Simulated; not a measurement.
# Na2Li2TeS (built on the sites of a database entry of NaLiS): relaxing the cell for a phonon run

Wanted: the relaxed cell of Na2Li2TeS (built on the sites of a database entry of NaLiS).

Main program and level: unnamed code; DFT PBEsol, scalar-relativistic, plane waves, norm-conserving pseudopotentials.

The structure was built from a prototype and need not be the compound's stable phase.

### Step 1. Set-up

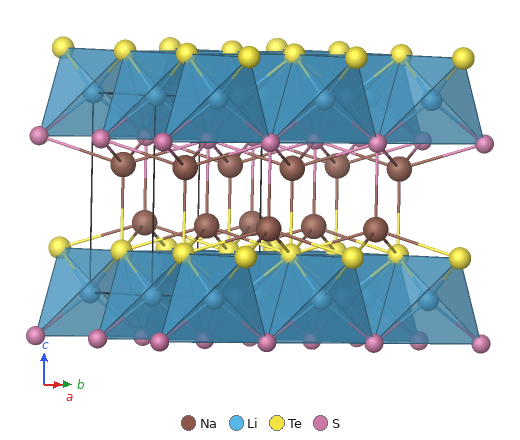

The starting structure, seen slightly off an axis (sodium brown, lithium blue, tellurium yellow, sulfur pink). 2×2×1 cells are drawn. Some periodic images of atoms are drawn too.

### Step 2. Probe on a coarse mesh

A quick single point on a coarse mesh tells whether the cell has a gap and how far it is from rest, which sets the k mesh and smearing that follow.

input.yaml reads:

```yaml
crystal:
  lattice:
    - [4.10638, 0.0, 0.0]
    - [0.0, 4.10638, 0.0]
    - [0.0, 0.0, 6.63641]
  atoms:
    - { symbol: Na, position: [0.5, 0.0, 0.64855203] }
    - { symbol: Na, position: [0.0, 0.5, 0.35144797] }
    - { symbol: Li, position: [0.5, 0.5, 0.0] }
    - { symbol: Li, position: [0.0, 0.0, 0.0] }
    - { symbol: Te, position: [0.5, 0.0, 0.21674588] }
    - { symbol: S, position: [0.0, 0.5, 0.78325412] }
kpoints:
  mp_grid: { grid: [4, 4, 4] }
hamiltonian:
  xc: pbesol
  pseudopotentials: { kind: nc }
scf:
  occupations: { method: gaussian, width: 0.1 }
output:
  forces: true
  stress: true
  eigenvalues: true
```

The run is started by

```sh
dft run input.yaml --threads 8 --pin off --max-ram 14336MiB --backend cpu --events-out ev --progress --plain --runs-dir out
```

Numbers of over 12 decimals in the logs are rounded to 6 here.

Output:

```text
Engine: dft, aarch64-unknown-linux-gnu
Pseudopotentials: kind: nc
Pseudopotential: Na, nc, valence charge 9, recommended cutoff 1197.300995 eV (normal), Na.nc.paw (PseudoDojo's, or run here from an input of PseudoDojo's: the run reads no file of this project's for it)
[...]
k-point 0: bands = [... 19 lower, 3.6451, 4.5837, 4.9502, 4.9502, 7.6109, 8.3778, 9.6803, 10.9412, ... 1 higher]
  k-point 1: bands = [... 19 lower, 3.6934, 4.0388, 4.8550, 4.8550, 8.0279, 8.8274, 9.6012, 11.0861, ... 1 higher]
  k-point 2: bands = [... 19 lower, 3.7493, 3.7493, 4.7541, 4.7541, 8.3721, 9.5338, 9.7206, 10.3756, ... 1 higher]
  k-point 17: bands = [... 19 lower, 2.9850, 2.9850, 3.1574, 3.2387, 8.4668, 9.7437, 10.2470, 10.2470, ... 1 higher]
[key lines of the parts left out:]
SCF converged after 8 iterations
Free energy (F): -6025.112936 eV
Fermi energy:    6.259068 eV
P = ⅓ Tr σ = 5.1138 GPa (51.138 kbar)
```

Wall time 4.9 s (8 threads of Arm Neoverse N1, shared host); peak memory 0.94 GiB; 33 s of CPU time.

A gap read on the k-mesh alone can miss the band edges.

This step gave:

```
pressure           : 5.114 GPa
gap on the k-mesh  : 2.615 eV
volume per atom    : 18.65 Å³
direct gap on mesh : 2.661 eV
```

The coarse mesh shows a gap of 2.62 eV and a pressure of 5.1 GPa.

### Step 3. Rough relaxation

The start is far from rest, so a relaxation with loose tolerances brings it close first.

Edit input.yaml of step 2 so:

```diff
@@ -13,3 +13,3 @@
 kpoints:
-  mp_grid: { grid: [4, 4, 4] }
+  mp_grid: { grid: [6, 6, 4] }
 hamiltonian:
@@ -23 +23,6 @@
   eigenvalues: true
+relax:
+  adjacent_minimum: "off"
+  f_tol: 0.05
+  max_steps: 80
+  cell: { stress_tol: 0.5 }
```

Output:

```text
[...]
Crystal: 6 atoms, lattice volume = 111.906 Å³
Basis set: ecut = 1197.300995 eV, 10497 PW (Γ), exchange–correlation on 96×96×150 points (8 copies of the dense FFT grid, shifted against one another)
Bands: 29, of which v1, the nominal top of the filled ones, is band 23 counted from 1 (22 counted from 0)
Symmetry: 8 space group operations
[...]
cell:  # Å, volume = 124.5523 Å³
    - [4.254742, 0.0, 0]
    - [0.0, 4.254742, 0.0]
    - [0, 0.0, 6.880265]
  atoms:
    - { symbol: Na, position: [0.5, 0.0, 0.665711] }
    - { symbol: Na, position: [0, 0.5, 0.369149] }
    - { symbol: Li, position: [0.5, 0.5, -0.021928] }
    - { symbol: Li, position: [0, 0.0, -0.021928] }
    - { symbol: Te, position: [0.5, 0.0, 0.224434] }
    - { symbol: S, position: [0, 0.5, 0.784562] }
[key lines of the parts left out:]
SCF converged after 4 iterations
Free energy (F): -6025.532417 eV
Fermi energy:    5.234161 eV
P = ⅓ Tr σ = 0.1001 GPa (1.001 kbar)
```

It took 42 s on 8 threads; peak memory 1.3 GiB.

The steps of the relaxation:

| step | energy less that of the first step (eV) | largest force component (eV/Å) | pressure (GPa) | volume (Å³) |
| --- | --- | --- | --- | --- |
| 1 | 0.0000 | 1.0042 | 5.07 | 111.91 |
| 2 | -0.3739 | 0.2488 | 0.31 | 123.15 |
| 3 | -0.3954 | 0.0750 | 0.24 | 123.81 |
| 4 | -0.3981 | 0.0120 | 0.08 | 124.55 |
| 5* | -0.3990 | 0.0121 | 0.10 | 124.55 |

Relaxation steps marked * repeat the geometry before them on a plane-wave basis chosen anew for their cell, so energy and pressure can jump there.

The run keeps the 8 symmetry operations that it works with, so distortions that break them were not tested.

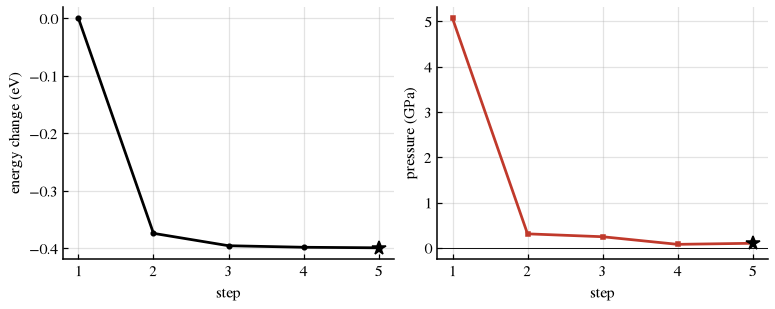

Energy and pressure along the relaxation. Stars mark steps on a basis chosen anew.

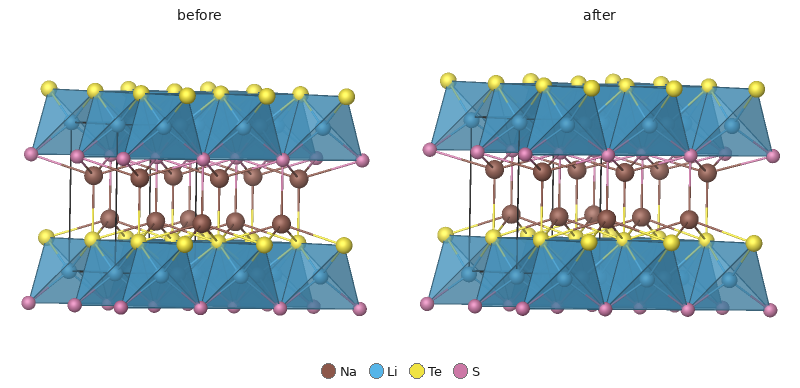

Before and after, at one scale.

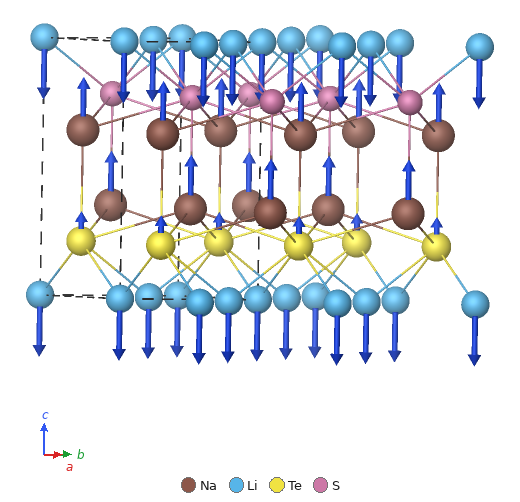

Displacements in the relaxation, exaggerated, measured against the changing cell; the longest in the cell stands for 0.15 Å. 2×2×1 cells are drawn. Some periodic images of atoms are drawn too.

| conventional cell, symmetrised | before | after | change |
| --- | --- | --- | --- |
| a (Å) | 4.106 | 4.255 | +3.6 % |
| b (Å) | 4.106 | 4.255 | +3.6 % |
| c (Å) | 6.636 | 6.880 | +3.7 % |
| volume (Å³/atom) | 18.65 | 20.76 | +11.3 % |

The atoms that moved most (Å, as changes of fractional coordinates times the final cell):

| atom | dx | dy | dz | length |
| --- | --- | --- | --- | --- |
| Li4 | 0.000 | 0.000 | -0.151 | 0.151 |
| Li3 | 0.000 | 0.000 | -0.151 | 0.151 |
| Na2 | 0.000 | 0.000 | 0.122 | 0.122 |
| Na1 | 0.000 | 0.000 | 0.118 | 0.118 |
| Te5 | 0.000 | 0.000 | 0.053 | 0.053 |
| S6 | 0.000 | 0.000 | 0.009 | 0.009 |

Final coordinates:

```xyz
6
Lattice="4.2547 0.0000 0.0000 0.0000 4.2547 0.0000 0.0000 0.0000 6.8803" Properties=species:S:1:pos:R:3 pbc="T T T"
Na    2.1274    0.0000    4.5803
Na    0.0000    2.1274    2.5398
Li    2.1274    2.1274   -0.1509
Li    0.0000    0.0000   -0.1509
Te    2.1274    0.0000    1.5442
S     0.0000    2.1274    5.3980
```

Numbers from this step:

```
pressure           : 0.1001 GPa
gap on the k-mesh  : 1.959 eV
volume per atom    : 20.76 Å³
direct gap on mesh : 2.030 eV
```

In this step the volume went from 18.65 to 20.76 Å³/atom.

### Step 4. Relaxation

The cell and atoms are relaxed, since residual forces and stress would shift the frequencies.

input.yaml reads:

```yaml
crystal:
  lattice:
    - [4.2547423133, 0.0, 0.0]
    - [0.0, 4.2547423133, 0.0]
    - [0.0, 0.0, 6.8802651827]
  atoms:
    - { symbol: Na, position: [0.5, 0.0, 0.6657107773] }
    - { symbol: Na, position: [0.0, 0.5, 0.3691486595] }
    - { symbol: Li, position: [0.5, 0.5, -0.0219277687] }
    - { symbol: Li, position: [0.0, 0.0, -0.0219277687] }
    - { symbol: Te, position: [0.5, 0.0, 0.2244338376] }
    - { symbol: S, position: [0.0, 0.5, 0.7845622629] }
kpoints:
  mp_grid: { grid: [6, 6, 4] }
hamiltonian:
  xc: pbesol
  pseudopotentials: { kind: nc }
scf:
  occupations: { method: gaussian, width: 0.02 }
output:
  forces: true
  stress: true
  eigenvalues: true
  write_density: true
  write_potential: true
  elf: true
  volumetric_format: npy
relax:
  adjacent_minimum: "off"
  f_tol: 0.005
  max_steps: 80
  cell: { stress_tol: 0.05 }
```

Output:

```text
[...]
Crystal: 6 atoms, lattice volume = 124.552 Å³
Basis set: ecut = 1197.300995 eV, 11687 PW (Γ), exchange–correlation on 100×100×160 points (8 copies of the dense FFT grid, shifted against one another)
Bands: 29, of which v1, the nominal top of the filled ones, is band 23 counted from 1 (22 counted from 0)
[... 1 set-up line as in the run before ...]
[...]
k-points: 30 of 144 (time reversal used)
[...]
SCF iter   1: F=—  HF=-6026.483926 eV  |F-HF|=—  |Δ(HF+E_count)|=         —  Δρ=5.03e-2  dr2=2.20e0  ethr=3.10e-3  ⟨swp⟩=7.7  Hψ=4176  notcnv=0
[...]
SCF iter   8: F=-6025.532417 eV  HF=-6025.532417 eV  |F-HF|=2.27e-8  |Δ(HF+E_count)|=   7.74e-8  Δρ=6.17e-6  dr2=4.09e-8  ethr=2.17e-10  ⟨swp⟩=15.6  Hψ=7494  notcnv=0
SCF 1 converged in 8 iterations: F = -6025.532417 eV  dr2 = 4.09e-8
relax step   1: F+E_penalty+E_count = -6025.53241679 eV  Δ(F+E_penalty+E_count) = +0.000e0 eV  max|allowed force component| = 1.201e-2 eV/Å  Δτ_max = 0.0000 Å  P = +0.100 GPa  Ω = 124.552 Å³  (8 SCF iters, dr2 threshold 1.00e-7 eV, accepted)
Crystal: 6 atoms, lattice volume = 124.934 Å³
Basis set: ecut = 1197.300995 eV, 11727 PW (Γ), exchange–correlation on 100×100×160 points (8 copies of the dense FFT grid, shifted against one another)
[...]
SCF iter   5: F=-6025.532667 eV  HF=-6025.532667 eV  |F-HF|=8.81e-10  |Δ(HF+E_count)|=   9.77e-9  Δρ=3.07e-6  dr2=1.13e-8  ethr=2.37e-10  ⟨swp⟩=9.0  Hψ=5356  notcnv=0
SCF 2 converged in 5 iterations: F = -6025.532667 eV  dr2 = 1.13e-8
relax step   2: F+E_penalty+E_count = -6025.53266739 eV  Δ(F+E_penalty+E_count) = -2.506e-4 eV  max|allowed force component| = 1.873e-2 eV/Å  Δτ_max = 0.0050 Å  P = -0.004 GPa  Ω = 124.934 Å³  energy of the carried Pulay correction = -1.220e-5 eV  (5 SCF iters, dr2 threshold 1.09e-7 eV, accepted)
Crystal: 6 atoms, lattice volume = 125.038 Å³
[...]
SCF iter   5: F=-6025.532761 eV  HF=-6025.532761 eV  |F-HF|=9.95e-10  |Δ(HF+E_count)|=   4.86e-9  Δρ=1.83e-6  dr2=3.75e-9  ethr=4.77e-11  ⟨swp⟩=10.4  Hψ=6039  notcnv=0
SCF 3 converged in 5 iterations: F = -6025.532761 eV  dr2 = 3.75e-9
relax step   3: F+E_penalty+E_count = -6025.53276076 eV  Δ(F+E_penalty+E_count) = -9.337e-5 eV  max|allowed force component| = 5.090e-3 eV/Å  Δτ_max = 0.0048 Å  P = -0.016 GPa  Ω = 125.038 Å³  energy of the carried Pulay correction = -1.551e-5 eV  (5 SCF iters, dr2 threshold 2.19e-8 eV, accepted)
[...]
relax step   4: F+E_penalty+E_count = -6025.53277874 eV  Δ(F+E_penalty+E_count) = -1.799e-5 eV  max|allowed force component| = 5.421e-4 eV/Å  Δτ_max = 0.0016 Å  P = -0.003 GPa  Ω = 124.968 Å³  energy of the carried Pulay correction = -1.328e-5 eV  (5 SCF iters, dr2 threshold 1.62e-9 eV, accepted)
Basis set: ecut = 1197.300995 eV, 11723 PW (Γ), exchange–correlation on 96×96×160 points (8 copies of the dense FFT grid, shifted against one another)
[...]
SCF iter   1: F=—  HF=-6025.532943 eV  |F-HF|=—  |Δ(HF+E_count)|=         —  Δρ=7.75e-6  dr2=5.66e-9  ethr=3.79e-7  ⟨swp⟩=4.0  Hψ=6672  notcnv=0
eigensolver tolerance schedule: the retry pair's looser diagonalisation over-reported the residual by 30811.00 of it (diagonalisation noise at an unbounded share of the residual, at the tolerance the schedule requests for it); recorded, not acted on — ethr = c·dr2/N_el stays at c = 1.0e-1
[...]
SCF iter   2: F=—  HF=-6025.532793 eV  |F-HF|=—  |Δ(HF+E_count)|=   1.50e-4  Δρ=4.17e-6  dr2=2.08e-9  ethr=1.23e-11  ⟨swp⟩=3.5  Hψ=2344  notcnv=0
[...]
SCF iter   5: F=-6025.532793 eV  HF=-6025.532793 eV  |F-HF|=6.37e-12  |Δ(HF+E_count)|=  3.64e-12  Δρ=5.36e-7  dr2=2.94e-11  ethr=1.00e-12  ⟨swp⟩=7.0  Hψ=4193  notcnv=0
SCF 5 converged in 5 iterations: F = -6025.532793 eV  dr2 = 2.94e-11
relax step   5: F+E_penalty+E_count = -6025.53279306 eV  Δ(F+E_penalty+E_count) = -1.432e-5 eV  max|allowed force component| = 5.384e-4 eV/Å  Δτ_max = 0.0000 Å  P = -0.003 GPa  Ω = 124.968 Å³  stress off target by 5.64e-3 GPa  SCF on the basis re-selected at this cell (its energy is not comparable with the rows above)  (5 SCF iters)
[...]
SCF converged after 5 iterations
Free energy (F): -6025.532793 eV
[...]
Internal energy: -6025.532793 eV  (E = F + TS)
E sigma→0 (E₀):  -6025.532793 eV
Fermi energy:    5.208374 eV
[...]
--- Forces (eV/Å), atoms counted from 1 ---
  atom   1  Na     0.00000000     0.00000000     0.00049472
  atom   2  Na    -0.00000000    -0.00000000     0.00006485
  atom   3  Li    -0.00000000     0.00000000    -0.00049463
  atom   4  Li     0.00000000    -0.00000000    -0.00049463
  atom   5  Te     0.00000000    -0.00000000    -0.00015021
  atom   6  S     -0.00000000     0.00000000     0.00031800
  max |Σ_I F_I| component: 2.62e-4 eV/Å
--- Stress (GPa, compression-positive) ---
       -0.005637       0.000000      -0.000000
        0.000000      -0.005637       0.000000
       -0.000000       0.000000       0.001808
  P = ⅓ Tr σ = -0.0032 GPa (-0.032 kbar)
--- Band table (eV; the first three rows and the last of 30) ---
  k-point 0: bands = [... 19 lower, 2.6661, 3.5878, 4.1635, 4.1635, 6.1711, 7.3046, 8.9452, 9.6933, ... 2 higher]
  k-point 1: bands = [... 19 lower, 2.6949, 3.0740, 4.0973, 4.0973, 6.7054, 7.5971, 8.8575, 9.8211, ... 2 higher]
  k-point 2: bands = [... 19 lower, 2.7260, 2.7260, 4.0300, 4.0300, 7.1706, 8.3239, 8.7881, 8.9391, ... 2 higher]
  k-point 29: bands = [... 19 lower, 2.1299, 2.1299, 2.3699, 2.5007, 7.7368, 8.0210, 9.1317, 9.1317, ... 2 higher]
--- Relaxed structure (4 steps of the walk, 4 accepted, 1 SCFs on fresh bases) ---
[...]
cell:  # Å, volume = 124.9676 Å³
    - [4.252519, 0.0, 0]
    - [0.0, 4.252519, 0.0]
    - [0, 0.0, 6.910430]
  atoms:
    - { symbol: Na, position: [0.500000, 0.0, 0.664932] }
    - { symbol: Na, position: [0, 0.500000, 0.369614] }
    - { symbol: Li, position: [0.500000, 0.500000, -0.022002] }
    - { symbol: Li, position: [0, 0.0, -0.022002] }
    - { symbol: Te, position: [0.500000, 0.0, 0.224752] }
    - { symbol: S, position: [0, 0.500000, 0.784707] }
```

Elapsed: 50 s, on 8 threads; peak memory 1.3 GiB; 6.5 min of CPU time.

Step by step:

| step | energy less that of the first step (eV) | largest force component (eV/Å) | pressure (GPa) | volume (Å³) |
| --- | --- | --- | --- | --- |
| 1 | 0.0000 | 0.0120 | 0.10 | 124.55 |
| 2 | -0.0003 | 0.0187 | 0.00 | 124.93 |
| 3 | -0.0003 | 0.0051 | -0.02 | 125.04 |
| 4 | -0.0004 | 0.0005 | 0.00 | 124.97 |
| 5* | -0.0004 | 0.0005 | 0.00 | 124.97 |

Relaxation steps marked * repeat the geometry before them on a plane-wave basis chosen anew for their cell, so energy and pressure can jump there.

The run keeps the 8 symmetry operations that it works with, so distortions that break them were not tested.

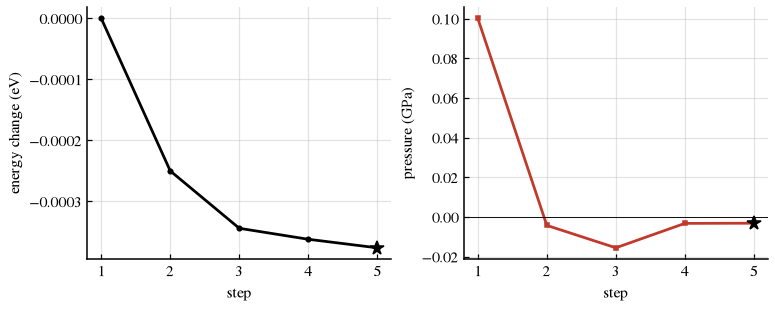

Energy and pressure along the relaxation. Stars mark steps on a basis chosen anew.

| conventional cell, symmetrised | before | after | change |
| --- | --- | --- | --- |
| a (Å) | 4.255 | 4.253 | -0.1 % |
| b (Å) | 4.255 | 4.253 | -0.1 % |
| c (Å) | 6.880 | 6.910 | +0.4 % |
| volume (Å³/atom) | 20.76 | 20.83 | +0.3 % |

The relaxed structure:

```xyz
6
Lattice="4.2525 0.0000 0.0000 0.0000 4.2525 0.0000 0.0000 0.0000 6.9104" Properties=species:S:1:pos:R:3 pbc="T T T"
Na    2.1263    0.0000    4.5950
Na    0.0000    2.1263    2.5542
Li    2.1263    2.1263   -0.1520
Li    0.0000    0.0000   -0.1520
Te    2.1263    0.0000    1.5531
S     0.0000    2.1263    5.4227
```

Numbers from this step:

```
pressure           : -0.003155 GPa
gap on the k-mesh  : 1.926 eV
volume per atom    : 20.83 Å³
direct gap on mesh : 2.008 eV
```

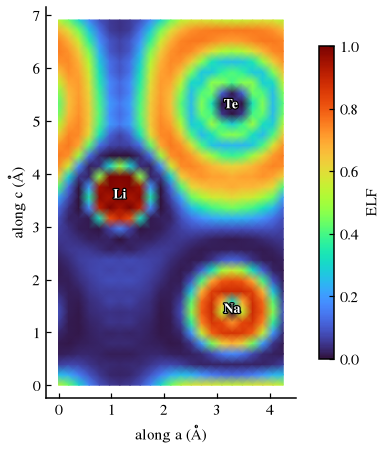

ELF in the ac plane at fractional y = 0.000, with atoms of Na and Li and Te within 0.2 Å of it. It is the smooth field of the valence electrons, not physical close to the nuclei. The map starts off the cell's origin, so that atoms lie inside it.

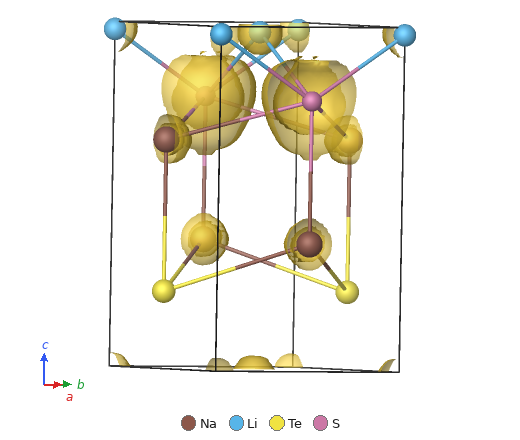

Surface of ELF = 0.85.

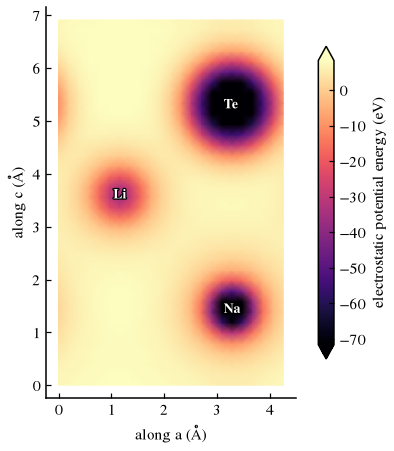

Electrostatic potential energy in the ac plane at fractional y = 0.000, with atoms of Na and Li and Te within 0.2 Å of it. With pseudopotentials it is smooth inside the atoms' cores, unlike the true potential. The map starts off the cell's origin, so that atoms lie inside it.

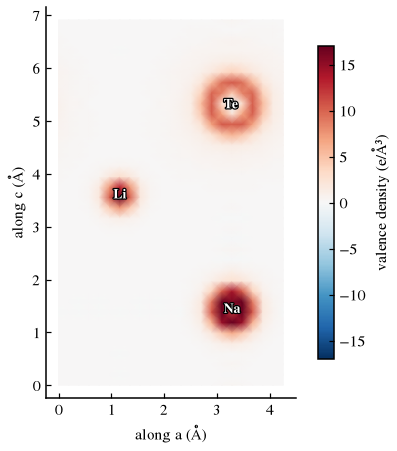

Valence density in the ac plane at fractional y = 0.000, with atoms of Na and Li and Te within 0.2 Å of it. It is the smooth field of the valence electrons, not physical close to the nuclei. The map starts off the cell's origin, so that atoms lie inside it.

In this step the volume went from 20.76 to 20.83 Å³/atom.

### Step 5. Tight relaxation

Phonons need a cell at rest on their own settings, so the relaxation is repeated with tight tolerances on forces and stress, using the mesh and the filling of the phonon run that follows.

input.yaml reads:

```yaml
crystal:
  lattice:
    - [4.2525188363, 0.0, 0.0]
    - [0.0, 4.2525188363, 0.0]
    - [0.0, 0.0, 6.9104298358]
  atoms:
    - { symbol: Na, position: [0.5, 0.0, 0.6649316311] }
    - { symbol: Na, position: [0.0, 0.5, 0.3696141169] }
    - { symbol: Li, position: [0.5, 0.5, -0.0220023883] }
    - { symbol: Li, position: [0.0, 0.0, -0.0220023883] }
    - { symbol: Te, position: [0.5, 0.0, 0.2247519479] }
    - { symbol: S, position: [0.0, 0.5, 0.7847070805] }
kpoints:
  mp_grid: { grid: [8, 8, 4] }
hamiltonian:
  xc: pbesol
  pseudopotentials: { kind: nc }
scf:
  occupations: { method: fixed }
output:
  forces: true
  stress: true
  eigenvalues: true
relax:
  adjacent_minimum: "off"
  f_tol: 0.001
  max_steps: 60
  cell: { stress_tol: 0.01 }
```

Output:

```text
[...]
Crystal: 6 atoms, lattice volume = 124.968 Å³
Basis set: ecut = 1197.300995 eV, 11723 PW (Γ), exchange–correlation on 96×96×160 points (8 copies of the dense FFT grid, shifted against one another)
Bands: 29, of which v1, the nominal top of the filled ones, is band 23 counted from 1 (22 counted from 0)
[... 1 set-up line as in the run before ...]
[...]
cell:  # Å, volume = 124.9292 Å³
    - [4.251034, 0, 0]
    - [0, 4.251034, 0.0]
    - [0, 0.0, 6.913130]
  atoms:
    - { symbol: Na, position: [0.5, 0, 0.664883] }
    - { symbol: Na, position: [0, 0.5, 0.369697] }
    - { symbol: Li, position: [0.5, 0.5, -0.022028] }
    - { symbol: Li, position: [0, 0, -0.022028] }
    - { symbol: Te, position: [0.5, 0, 0.224800] }
    - { symbol: S, position: [0, 0.5, 0.784676] }
[key lines of the parts left out:]
SCF converged after 8 iterations
Free energy (F): -6025.534207 eV
Fermi energy:    4.251101 eV
P = ⅓ Tr σ = 0.0014 GPa (0.014 kbar)
```

Elapsed: 55 s, on 8 threads; peak memory 1.4 GiB.

Little changed from the start: no atom moved by 0.005 Å and no cell edge by 0.1 %.

This step gave:

* pressure: 0.001420 GPa
* gap on the k-mesh: 1.923 eV
* volume per atom: 20.82 Å³
* direct gap on mesh: 2.006 eV

The largest force component left is 0.38 meV/Å and the pressure is 0.001 GPa, within the tolerances set. The cell now holds 20.82 Å³/atom.

### Step 6. Summary of results

| Item | Value |
| --- | --- |
| space group after relaxation (within 0.01 Å) | P4mm |
| lattice constant a | 4.251 Å |
| lattice constant b | 4.251 Å |
| lattice constant c | 6.913 Å |
| volume per atom | 20.8 Å³ |
| gap on the k-mesh | 1.92 eV |

In words: The largest force component left is 0.38 meV/Å and the pressure is 0.001 GPa, within the tolerances set. The cell now holds 20.82 Å³/atom. The relaxation keeps the symmetry of its start, so it says nothing on stability against lower symmetry. Spin-orbit coupling is left out, which can matter for the heavy elements here. The starting cell was built on a prototype and not taken from a measurement, so the phase need not exist.

[Logs are printed without paths, hosts, clocks, repeated set-up lines and the standing remarks that a program may print on its own settings, such as how far it seeks lower states.]

[Hosts, paths, dates, database ids (printed as entryN), source tags and the programs' standing remarks are cut or masked in the printed files.]
